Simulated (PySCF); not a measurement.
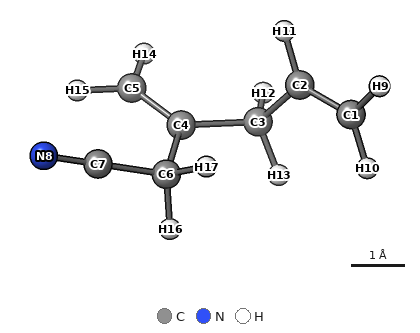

The input geometry (ball-and-stick view, seen at a tilt; atoms are numbered from 1 in the order of the input). Bond lengths as drawn: C–C 1.32 to 1.51 Å, C–H 1.08 to 1.10 Å and C–N 1.14 Å.

## NMR shielding calculation of C7H9N

C7H9N, computed with GIAO PBE0/pcSseg-1 NMR shielding, non-relativistic, gas phase (PySCF 2.14.0).

The geometry comes from this level: GFN2-xTB. Figures and captions count atoms from 1; the log counts them from 0 in places.

## Input file
```
{"job": {"xc": "PBE0", "basis": "pcSseg-1", "kind": "nmr", "pop": false}, "charge": 0, "multiplicity": 1}
C      2.519105     0.395933     0.770354
C      1.687557     0.314338    -0.250996
C      0.745473    -0.829258    -0.488953
C     -0.682224    -0.348844    -0.454078
C     -1.448867    -0.284541    -1.528783
C     -1.149974     0.062623     0.923965
C     -2.363391     0.836953     0.910664
N     -3.324437     1.455862     0.905448
H      3.175588     1.238480     0.906183
H      2.589645    -0.385628     1.510423
H      1.631733     1.111008    -0.981352
H      0.951956    -1.266019    -1.468581
H      0.899335    -1.596054     0.274851
H     -1.088254    -0.590551    -2.496197
H     -2.463479     0.073958    -1.487784
H     -1.319876    -0.831899     1.535116
H     -0.366889     0.655669     1.409810
```

The first line tells a small driver script what to run in PySCF; the rest is the geometry in Å.

Run on 1 CPU thread, shared host.

Run as:
```bash
OMP_NUM_THREADS=1 python <driver script> task.json out
```

## The program's output
```
coarse grid: 14248 points
cycle   1  E = -326.2935719575  dE =  1.032e+00  |g| = 5.198e-01  |ddm| = 3.778e+00
cycle   2  E = -326.1626047844  dE =  1.310e-01  |g| = 9.410e-01  |ddm| = 1.223e+00
cycle   3  E = -326.3566613256  dE = -1.941e-01  |g| = 1.860e-01  |ddm| = 8.141e-01
cycle   4  E = -326.3646563770  dE = -7.995e-03  |g| = 3.294e-02  |ddm| = 1.588e-01
cycle   5  E = -326.3648884459  dE = -2.321e-04  |g| = 1.021e-02  |ddm| = 3.625e-02
cycle   6  E = -326.3649118521  dE = -2.341e-05  |g| = 3.624e-03  |ddm| = 1.110e-02
cycle   7  E = -326.3649149101  dE = -3.058e-06  |g| = 9.103e-04  |ddm| = 3.631e-03
final grid: 137800 points
cycle   8  E = -326.4133272352  dE = -4.120e-05  |g| = 7.889e-03  |ddm| = 3.736e-02
cycle   9  E = -326.4133228881  dE =  4.347e-06  |g| = 8.976e-03  |ddm| = 1.526e-02
cycle  10  E = -326.4133430805  dE = -2.019e-05  |g| = 1.984e-03  |ddm| = 8.765e-03
cycle  11  E = -326.4133440459  dE = -9.655e-07  |g| = 2.002e-04  |ddm| = 1.612e-03
cycle  12  E = -326.4133440546  dE = -8.681e-09  |g| = 7.355e-05  |ddm| = 2.279e-04
cycle  13  E = -326.4133440556  dE = -9.389e-10  |g| = 4.088e-05  |ddm| = 9.183e-05
cycle  14  E = -326.4133440559  dE = -3.508e-10  |g| = 1.274e-05  |ddm| = 3.486e-05
```

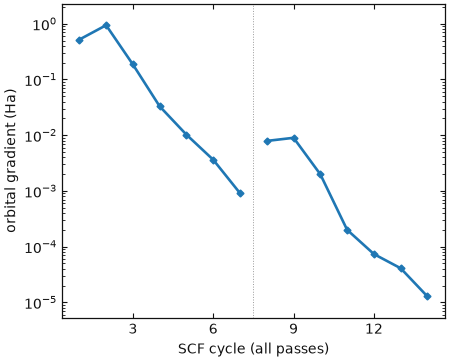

Convergence of the self-consistent field: orbital gradient against the SCF cycle. The dotted line marks the change from a coarse to the final integration grid. The first 7 cycles use a coarse grid, the final grid takes over at cycle 8, and the field converges after 14 cycles in all.

```
converged SCF energy = -326.4133440559

GIAO shielding tensors (ppm)
atom      isotropic    diamagn.    paramagn.     s11        s22        s33       span
  0 C       61.535     253.768    -192.233    -51.905     79.345    157.166    209.071
  1 C       40.120     257.271    -217.150    -78.724     46.935    152.150    230.874
  2 C      138.561     246.276    -107.715    121.796    141.820    152.068     30.272
  3 C       40.958     263.065    -222.107    -81.554     48.448    155.980    237.535
  4 C       64.516     252.699    -188.183    -40.420     80.062    153.905    194.324
  5 C      164.565     247.650     -83.085    147.039    164.373    182.282     35.243
  6 C       64.520     260.042    -195.522    -52.342    -46.973    292.875    345.217
  7 N      -36.364     340.362    -376.726   -209.053   -195.757    295.717    504.770
  8 H       26.266      28.929      -2.662     23.175     25.523     30.101      6.926
  9 H       26.272      31.020      -4.748     22.492     26.108     30.218      7.726
 10 H       25.765      32.322      -6.556     22.888     25.755     28.654      5.766
 11 H       28.450      31.580      -3.130     24.675     27.861     32.812      8.137
 12 H       29.236      31.769      -2.532     26.742     28.074     32.892      6.150
 13 H       26.077      31.779      -5.701     23.129     25.008     30.095      6.966
 14 H       25.813      31.772      -5.959     23.708     24.068     29.663      5.955
 15 H       29.013      27.852       1.161     24.148     28.459     34.432     10.284
 16 H       28.489      30.101      -1.612     22.594     29.086     33.786     11.192
```

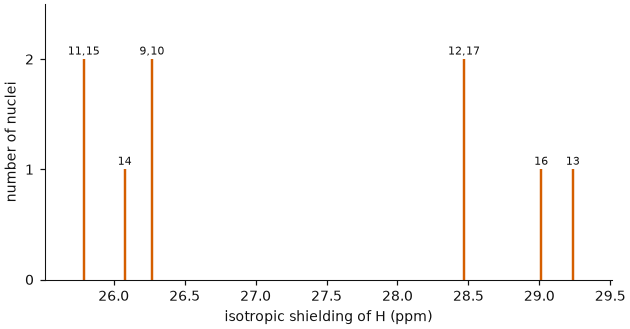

Isotropic shieldings of the hydrogen nuclei in this fixed geometry, labelled by atom number; shielding grows to the right, so chemical shift grows to the left. The least shielded is H11 (25.8 ppm), the most shielded H13 (29.2 ppm).

## Key numbers

| quantity | value |
| --- | --- |
| outcome | converged |
| total energy | −326.413344 hartree |
| HOMO | −7.84 eV |
| LUMO | −0.50 eV |
| dipole moment | 4.13 D |
| isotropic shielding, C | 40.1 to 164.6 ppm |
| isotropic shielding, N | −36.4 ppm |
| isotropic shielding, H | 25.8 to 29.2 ppm |
| wall time | 35 s |
| peak memory | 0.91 GiB |

Hardware used: one thread of Intel Xeon at 2.7 GHz. The machine was shared with other jobs.
